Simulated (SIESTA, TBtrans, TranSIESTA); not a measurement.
**Green-function transport: Ga chain with one bond drawn out by 0.3 Å, first of a series**

Aim: the trend of the conductance over a series that starts from Ga chain with one bond drawn out by 0.3 Å. The current runs along the third cell vector; the first and last atoms are layers of the leads.

Main program and level: SIESTA 5.4.2, TranSIESTA 5.4.2 and TBtrans 5.4.2; PBE, numerical atomic orbitals (DZP), PseudoDojo norm-conserving files converted to PSML; Green functions with half-infinite leads, in the first sound run; inputs show where later runs differ.

**1. Set-up**

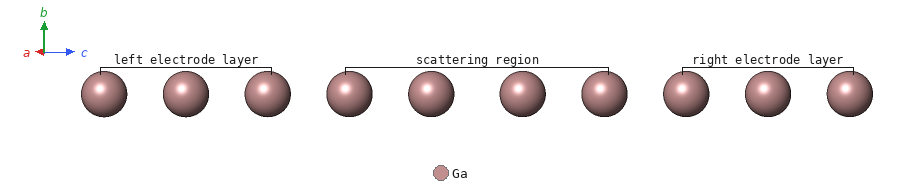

The cell as given, from the side, with the c axis across the page (gallium pink).

The cell holds 10 atoms: 10 Ga. Cell: a = 9.000 Å, b = 9.000 Å, c = 25.800 Å, α = 90.0°, β = 90.0°, γ = 90.0°. Regions: left electrode layer, 3 atoms (3 Ga); scattering region, 4 atoms (4 Ga); right electrode layer, 3 atoms (3 Ga). Vacuum lies along a and b. The structure's axis is c.

Coordinates:

```
Ga
1.0
     9.00000    0.00000    0.00000
     0.00000    9.00000    0.00000
     0.00000    0.00000   25.80000
Ga
10
Direct
  0.50000 0.50000 0.04942
  0.50000 0.50000 0.14826
  0.50000 0.50000 0.24709
  0.50000 0.50000 0.34593
  0.50000 0.50000 0.44477
  0.50000 0.50000 0.55523
  0.50000 0.50000 0.65407
  0.50000 0.50000 0.75291
  0.50000 0.50000 0.85174
  0.50000 0.50000 0.95058
```

**2. The electrode**

The half-infinite leads enter through self-energies, which come from the Hamiltonian of one bulk principal layer. This run also gives the lead's Fermi level, to which the junction is matched.

ELEC.fdf reads:

```
SystemLabel ELEC
NumberOfAtoms 3
NumberOfSpecies 1
%block ChemicalSpeciesLabel
  1 31 Ga
%endblock ChemicalSpeciesLabel
LatticeConstant 1.0 Ang
%block LatticeVectors
  9.000000 0.000000 0.000000
  0.000000 9.000000 0.000000
  0.000000 0.000000 7.650000
%endblock LatticeVectors
AtomicCoordinatesFormat Ang
%block AtomicCoordinatesAndAtomicSpecies
  4.500000 4.500000 1.275000 1
  4.500000 4.500000 3.825000 1
  4.500000 4.500000 6.375000 1
%endblock AtomicCoordinatesAndAtomicSpecies
XC.Functional GGA
XC.Authors PBE
PAO.BasisSize DZP
PAO.EnergyShift 0.01 Ry
PAO.SplitNorm 0.15
Mesh.Cutoff 250 Ry
ElectronicTemperature 300 K
Spin non-polarized
MaxSCFIterations 200
SCF.MustConverge true
SCF.DM.Tolerance 0.0001
SCF.H.Tolerance 0.001 eV
SCF.Mixer.Method Pulay
SCF.Mixer.Weight 0.1
SCF.Mixer.History 10
WriteMullikenPop 1
%block kgrid.MonkhorstPack
  1 0 0 0.0
  0 1 0 0.0
  0 0 40 0.0
%endblock kgrid.MonkhorstPack
Diag.ParallelOverK true
TS.HS.Save true
```

The run is started by

```
$ OMP_NUM_THREADS=1 mpirun -n 2 siesta ELEC.fdf > s0.lead.out
```

Output:

```text
[set-up: chosen lines alone; mixer, timer, moment and ruler lines and repeats of a warning are left out throughout]
                           *  WELCOME TO SIESTA  *
reinit: Reading from file ELEC.fdf
reinit: System Label: ELEC
Semicore shell(s) with 10 electrons included in the valence for Ga
%block PAO.Basis                 # Define Basis set
# WARNING: This information might be incomplete!
Ga                    4                    # Species label, number of l-shells
 n=4   0   2                         # n, l, Nzeta
   5.761      4.135
   1.000      1.000
 n=4   1   2                         # n, l, Nzeta
   7.969      5.866
   1.000      1.000
 n=3   2   1                         # n, l, Nzeta
   3.094
   1.000
 n=4   2   1                         # n, l, Nzeta
   7.969
   1.000
%endblock PAO.Basis
siesta: System type = chain
initatomlists: Number of atoms, orbitals, and projectors:      3    54    54
redata: Spin configuration                          = none
redata: Mesh Cutoff                                 =   250.0000 Ry
redata: Max. number of SCF Iter                     =      200
Total number of electrons:    39.000000
siesta: k-grid: Number of k-points = 21
Attempting to read DM from file... Failed...
InitMesh: MESH = 90 x 90 x 80 = 648000
InitMesh: Mesh cutoff (required, used) =   250.000   276.377 Ry
[...]
iscf     Eharris(eV)        E_KS(eV)     FreeEng(eV)     dDmax    Ef(eV) dHmax(eV)
   scf:    1    -6236.974442    -6234.994079    -6235.006089  0.976716 -3.295368  2.468123
   scf:    2    -6235.052090    -6235.023515    -6235.035864  0.011908 -3.356694  2.110021
   scf:    3    -6235.148398    -6235.093226    -6235.104838  0.050117 -3.668741  0.285017
   scf:    4    -6235.089467    -6235.091949    -6235.104419  0.015762 -3.748037  0.298200
   scf:    5    -6235.097003    -6235.094772    -6235.106344  0.008216 -3.664395  0.007795
   scf:    6    -6235.094820    -6235.094797    -6235.106343  0.000440 -3.661256  0.011293
   scf:    7    -6235.094723    -6235.094760    -6235.106346  0.000289 -3.665053  0.001294
   scf:    8    -6235.094769    -6235.094765    -6235.106346  0.000029 -3.664606  0.000101
SCF Convergence by DM+H criterion
max |DM_out - DM_in|         :     0.0000292158
max |H_out - H_in|      (eV) :     0.0001006390
SCF cycle converged after 8 iterations
[...]
siesta: E_KS(eV) =            -6235.0948
[...]
Max    0.002145    constrained
[...]
siesta: Final energy (eV):
siesta:  Band Struct. =    -608.482623
siesta:       Kinetic =    5138.671890
siesta:       Hartree =    4595.684524
siesta:         Edftu =       0.000000
siesta:       Eso     =       0.000000
siesta:    Ext. field =       0.000000
siesta:         Exch. =   -1618.751566
siesta:         Corr. =     -87.269586
siesta:     Bulk bias =       0.000000
siesta:   Exch.-corr. =   -1706.021152
siesta:  Ion-electron =  -13842.751711
siesta:       Ion-ion =    -420.678315
siesta:       Ekinion =       0.000000
siesta: D3 dispersion =       0.000000
siesta:         Total =   -6235.094765
siesta:         Fermi =      -3.664606
[...]
WARNING: BASIS_ENTHALPY and BASIS_HARRIS_ENTHALPY files are deprecated. They will be removed in future releases.
[...]
Mulliken Atomic Populations:
Atom #   charge [q] valence [e]  Species
     1    -0.000001   13.000001  Ga
     2     0.000003   12.999997  Ga
     3    -0.000001   13.000001  Ga
--------------------
 Total     0.000000
[...]
Job completed
Job completed
```

Wall time 6 s (2 MPI ranks of Arm Neoverse V1, shared host); peak memory 0.43 GiB.

This step gave:

```yaml
free_energy: -6235.1063 eV
fermi_energy: -3.665 eV
orbitals: 54
largest_coupling_past_the_next_principal_layer: 6.53e-11 eV
```

SIESTA lists orbital radii in bohr. The longest on the lead's atoms, 7.97 bohr, is 4.22 Å, so two such orbitals overlap up to 8.43 Å; the nearest atoms of layers two apart are 10.20 Å apart. The projectors of the pseudopotentials let the Hamiltonian reach a little farther than the overlap.

A principal layer may touch only the next one. The stored Hamiltonian's elements past the next layer are 6.5e-11 eV at most, small enough to leave out.

**3. The junction at zero bias, case stretch 0.3 Å**

This step: PBE, numerical atomic orbitals (DZP), PseudoDojo norm-conserving files converted to PSML; open system by non-equilibrium Green functions (TranSIESTA 5.4.2).

Now the junction itself. A periodic cycle gives a start, then the density is found from Green functions with open boundaries, summed on a complex contour that starts below the deepest valence shell.

DEV.fdf reads:

```
SystemLabel DEV
NumberOfAtoms 10
NumberOfSpecies 1
%block ChemicalSpeciesLabel
  1 31 Ga
%endblock ChemicalSpeciesLabel
LatticeConstant 1.0 Ang
%block LatticeVectors
  9.000000 0.000000 0.000000
  0.000000 9.000000 0.000000
  0.000000 0.000000 25.800000
%endblock LatticeVectors
AtomicCoordinatesFormat Ang
%block AtomicCoordinatesAndAtomicSpecies
  4.500000 4.500000 1.275000 1
  4.500000 4.500000 3.825000 1
  4.500000 4.500000 6.375000 1
  4.500000 4.500000 8.925000 1
  4.500000 4.500000 11.475000 1
  4.500000 4.500000 14.325000 1
  4.500000 4.500000 16.875000 1
  4.500000 4.500000 19.425000 1
  4.500000 4.500000 21.975000 1
  4.500000 4.500000 24.525000 1
%endblock AtomicCoordinatesAndAtomicSpecies
XC.Functional GGA
XC.Authors PBE
PAO.BasisSize DZP
PAO.EnergyShift 0.01 Ry
PAO.SplitNorm 0.15
Mesh.Cutoff 250 Ry
ElectronicTemperature 300 K
Spin non-polarized
MaxSCFIterations 200
SCF.MustConverge true
SCF.DM.Tolerance 0.002
SCF.H.Tolerance 0.03 eV
TS.SCF.DM.Tolerance 0.0001
TS.SCF.H.Tolerance 2.205e-04 Ry
SCF.Mixer.Method Pulay
SCF.Mixer.Weight 0.1
SCF.Mixer.History 10
WriteMullikenPop 1
%block kgrid.MonkhorstPack
  1 0 0 0.0
  0 1 0 0.0
  0 0 6 0.0
%endblock kgrid.MonkhorstPack
%block TS.Elecs
  Left
  Right
%endblock TS.Elecs
%block TS.Elec.Left
  HS ELEC.TSHS
  chemical-potential Left
  semi-inf-direction -A3
  electrode-position 1
  bulk true
  Eta 0.0001 eV
  Out-of-core true
  tbt.Out-of-core false
%endblock TS.Elec.Left
%block TS.Elec.Right
  HS ELEC.TSHS
  chemical-potential Right
  semi-inf-direction +A3
  electrode-position end -1
  bulk true
  Eta 0.0001 eV
  Out-of-core true
  tbt.Out-of-core false
%endblock TS.Elec.Right
%block TS.ChemPots
  Left
  Right
%endblock TS.ChemPots
%block TS.ChemPot.Left
  mu V/2
  contour.eq
    begin
      C-Left
      T-Left
    end
%endblock TS.ChemPot.Left
%block TS.Contour.C-Left
  part circle
  from -40.0 eV + V/2 to -10 kT + V/2
  points 25
  method g-legendre
%endblock TS.Contour.C-Left
%block TS.Contour.T-Left
  part tail
  from prev to inf
  points 10
  method g-fermi
%endblock TS.Contour.T-Left
%block TS.ChemPot.Right
  mu -V/2
  contour.eq
    begin
      C-Right
      T-Right
    end
%endblock TS.ChemPot.Right
%block TS.Contour.C-Right
  part circle
  from -40.0 eV - V/2 to -10 kT - V/2
  points 25
  method g-legendre
%endblock TS.Contour.C-Right
%block TS.Contour.T-Right
  part tail
  from prev to inf
  points 10
  method g-fermi
%endblock TS.Contour.T-Right
TS.Elecs.Neglect.Principal true
TS.Contours.Eq.Pole 2.5 eV
%block TS.Contours.nEq
  neq
%endblock TS.Contours.nEq
%block TS.Contour.nEq.neq
  part line
  from -|V|/2 - 5 kT to |V|/2 + 5 kT
  delta 0.02 eV
  method mid-rule
%endblock TS.Contour.nEq.neq
SaveElectrostaticPotential true
DM.UseSaveDM true
SolutionMethod transiesta
TS.Voltage 0 eV
TS.SCF.dQ.Converge false
TS.Contours.nEq.Eta 0.005 eV
```

The run is started by

```
$ OMP_NUM_THREADS=1 mpirun -n 2 siesta DEV.fdf > s0.scf0.out
```

Output:

```text
[set-up: chosen lines alone; mixer, timer, moment and ruler lines and repeats of a warning are left out throughout]
                           *  WELCOME TO SIESTA  *
reinit: Reading from file DEV.fdf
reinit: System Label: DEV
Semicore shell(s) with 10 electrons included in the valence for Ga
# WARNING: This information might be incomplete!
siesta: System type = chain
initatomlists: Number of atoms, orbitals, and projectors:     10   180   180
redata: Spin configuration                          = none
redata: Mesh Cutoff                                 =   250.0000 Ry
redata: Max. number of SCF Iter                     =      200
Total number of electrons:   130.000000
siesta: k-grid: Number of k-points = 4
ts: Voltage                                         =    0.0000 Volts
ts: Electronic temperature                          =  300.000000 K
ts: Solution method                                 =    BTD
ts:           >> Electrodes <<
ts: >> Left
ts:   Semi-infinite direction for electrode         = negative wrt. E3
ts:   Chemical shift                                =    0.000000 eV
ts:   Electronic temperature                        =  300.000000 K
ts:   Bulk H, S in electrode region                 =    T
ts: >> Right
ts:   Semi-infinite direction for electrode         = positive wrt. E3
ts:   Chemical shift                                =    0.000000 eV
ts:   Electronic temperature                        =  300.000000 K
ts:   Bulk H, S in electrode region                 =    T
ts:            >> Residual contour <<
ts:    Number of poles                              =   16
ts:          >> Equilibrium contour <<
 Left principal cell is extending out with 64 elements:
    Atom 3 connects with atom 1
    Orbital 52 connects with orbital 16
    Hamiltonian value: |H(52,124)|@R=2 =  0.653E-10 eV
    Overlap          :  S(52,124)|@R=2 =   0.00
 Right principal cell is extending out with 64 elements:
    Atom 1 connects with atom 3
    Orbital 16 connects with orbital 52
    Hamiltonian value: |H(16,214)|@R=-2 =  0.653E-10 eV
    Overlap          :  S(16,214)|@R=-2 =   0.00
Attempting to read DM, EDM from TSDE file... Failed...
Attempting to read DM from file... Failed...
transiesta: Initialization run using siesta
InitMesh: MESH = 90 x 90 x 250 = 2025000
InitMesh: Mesh cutoff (required, used) =   250.000   259.503 Ry
[...]
iscf     Eharris(eV)        E_KS(eV)     FreeEng(eV)     dDmax    Ef(eV) dHmax(eV)
   scf:    1   -20786.787727   -20782.062847   -20782.094023  0.991081 -3.269937  7.261543
   scf:    2   -20763.171894   -20777.828953   -20777.873942  0.172399 -3.436096 10.681891
   scf:    3   -20779.806499   -20782.851218   -20782.896062  0.109887 -3.310886  4.787750
   scf:    4   -20782.914171   -20782.911284   -20782.955081  0.018578 -3.335197  5.113073
   scf:    5   -20783.262817   -20783.435672   -20783.474542  0.056046 -3.692508  1.084131
   scf:    6   -20783.318016   -20783.491851   -20783.528471  0.037702 -3.751615  0.523740
   scf:    7   -20783.544493   -20783.529495   -20783.567355  0.009195 -3.746291  0.147860
   scf:    8   -20783.512530   -20783.522884   -20783.560394  0.004162 -3.728532  0.282388
   scf:    9   -20783.535536   -20783.531120   -20783.569017  0.005125 -3.721187  0.093423
   scf:   10   -20783.531373   -20783.532053   -20783.570219  0.002807 -3.722550  0.028010
   scf:   11   -20783.532087   -20783.532107   -20783.570272  0.000529 -3.718595  0.016537
SCF Convergence by DM+H criterion
max |DM_out - DM_in|         :     0.0005287718
max |H_out - H_in|      (eV) :     0.0165365456
SCF cycle converged after 11 iterations
[...]
*  WELCOME TO TRANSIESTA  *
[...]
transiesta: Charge distribution, target =    130.00000
Total charge                  [Q]  :    130.00000
Device                        [D]  :     51.15632
Left                          [E1] :    38.18517
Left                 / device [C1] :     0.82654
Right                         [E2] :    38.18503
Right                / device [C2] :     0.82649
Other                         [O]  :      0.82045
Excess charge                [dQ]  :  8.52651E-14
ts-q:         D        E1        C1        E2        C2         dQ
ts-q:    51.115    38.185     0.805    38.185     0.809 -0.809E-01
[...]
iscf     Eharris(eV)        E_KS(eV)     FreeEng(eV)     dDmax    Ef(eV) dHmax(eV)
ts-scf:    1   -24789.412852   -24790.248875   -24790.248875  0.034347 -3.718595  0.432032
ts-q:    51.285    38.185     0.850    38.185     0.840  0.165E+00
ts-scf:    2   -24792.863311   -24791.605258   -24791.605258  0.036521 -3.718595  0.949695
ts-q:    51.129    38.185     0.827    38.185     0.826 -0.271E-01
ts-scf:    3   -24789.798916   -24790.733904   -24790.733904  0.015091 -3.718595  0.183708
ts-q:    51.150    38.185     0.825    38.185     0.830 -0.425E-02
ts-scf:    4   -24790.933035   -24790.833033   -24790.833033  0.003249 -3.718595  0.112858
ts-q:    51.148    38.185     0.829    38.185     0.827 -0.595E-02
ts-scf:    5   -24790.836833   -24790.835356   -24790.835356  0.002839 -3.718595  0.065784
ts-q:    51.147    38.185     0.830    38.185     0.830 -0.257E-02
ts-scf:    6   -24790.961779   -24790.898505   -24790.898505  0.004731 -3.718595  0.010955
ts-q:    51.147    38.185     0.830    38.185     0.830 -0.163E-02
ts-scf:    7   -24790.923000   -24790.910709   -24790.910709  0.000711 -3.718595  0.007502
ts-q:    51.146    38.185     0.830    38.185     0.830 -0.312E-02
ts-scf:    8   -24790.892487   -24790.901672   -24790.901672  0.000321 -3.718595  0.002108
ts-q:    51.145    38.185     0.830    38.185     0.830 -0.524E-02
ts-scf:    9   -24790.873118   -24790.887503   -24790.887503  0.000540 -3.718595  0.008966
ts-q:    51.145    38.185     0.830    38.185     0.830 -0.395E-02
ts-scf:   10   -24790.905385   -24790.896381   -24790.896381  0.000351 -3.718595  0.002170
ts-q:    51.146    38.185     0.830    38.185     0.830 -0.364E-02
ts-scf:   11   -24790.899904   -24790.898127   -24790.898127  0.000061 -3.718595  0.000750
SCF Convergence by DM+H criterion
max |DM_out - DM_in|         :     0.0000611801
max |H_out - H_in|      (eV) :     0.0007498700
     Q(TS) - Q(dev)          :    -0.0036438255
SCF cycle converged after 11 iterations
[...]
siesta: E_KS(eV) =           -20783.3681
[...]
Max    0.566292    constrained
[...]
Max    0.566292    constrained
[...]
transiesta: Charge distribution, target =    130.00000
Total charge                  [Q]  :    129.99636
Device                        [D]  :     51.14568
Left                          [E1] :    38.18517
Left                 / device [C1] :     0.82998
Right                         [E2] :    38.18503
Right                / device [C2] :     0.83005
Other                         [O]  :      0.82045
Excess charge                [dQ]  : -3.64383E-03
[...]
siesta: Final energy (eV):
siesta:  Band Struct. =   -2036.479636
siesta:       Kinetic =   17130.298668
siesta:       Hartree =   15232.954981
siesta:         Edftu =       0.000000
siesta:       Eso     =       0.000000
siesta:    Ext. field =       0.000000
siesta:         Exch. =   -5395.667742
siesta:         Corr. =    -290.773038
siesta:     Bulk bias =       0.000000
siesta:   Exch.-corr. =   -5686.440780
siesta:  Ion-electron =  -45980.583352
siesta:       Ion-ion =   -1479.597622
siesta:       Ekinion =       0.000000
siesta: D3 dispersion =       0.000000
siesta:         Total =  -20783.368104
ts:         E-dN  =       0.000000
ts:     Band Stru =    -822.140535
ts:       Kinetic =    6856.399234
ts:      Ion-elec =  -39714.213941
ts:         Total =  -24790.898127
siesta:         Fermi =      -3.718595
siesta: Atomic forces (eV/Ang):
siesta:      1   -0.000000    0.000000    0.017233
siesta:      2   -0.000000   -0.000000    0.043238
siesta:      3    0.000000   -0.000000   -0.073724
siesta:      4    0.000000    0.000000   -0.283742
siesta:      5   -0.000000    0.000000    0.566249
siesta:      6    0.000000    0.000000   -0.566292
siesta:      7   -0.000000    0.000000    0.283787
siesta:      8    0.000000   -0.000000    0.073848
siesta:      9   -0.000000   -0.000000   -0.043190
siesta:     10    0.000000   -0.000000   -0.017406
siesta: ----------------------------------------
siesta:    Tot   -0.000000    0.000000    0.000000
[...]
WARNING: BASIS_ENTHALPY and BASIS_HARRIS_ENTHALPY files are deprecated. They will be removed in future releases.
[...]
Mulliken Atomic Populations:
Atom #   charge [q] valence [e]  Species
     1     0.000918   12.999082  Ga
     2    -0.001138   13.001138  Ga
     3    -0.010160   13.010160  Ga
     4    -0.012750   13.012750  Ga
     5     0.024939   12.975061  Ga
     6     0.024925   12.975075  Ga
     7    -0.012810   13.012810  Ga
     8    -0.010108   13.010108  Ga
     9    -0.001097   13.001097  Ga
    10     0.000924   12.999076  Ga
--------------------
 Total     0.003644
[...]
dhscf: Vacuum level (max, mean) =   -0.004682   -0.046164 eV
[...]
Job completed
Job completed
```

The job ended after 35 s (2 MPI ranks; peak memory 0.68 GiB).

This step gave:

```
orbitals                         : 180
excess charge of the open region : -0.00364 e
```

The open region is not held to a fixed charge; it ends 0.0036 electron under neutrality, which is small.

[end of part 1 of 3]

[Logs are printed without paths, hosts, clocks, repeated set-up lines and the standing remarks that a program may print on its own settings, such as how far it seeks lower states.]

[Hosts, paths, dates, database ids (printed as entryN), source tags and the programs' standing remarks are cut or masked in the printed files.]

[The hand estimate by Mott's formula is printed only where it lies within 25 % of the full integral.]
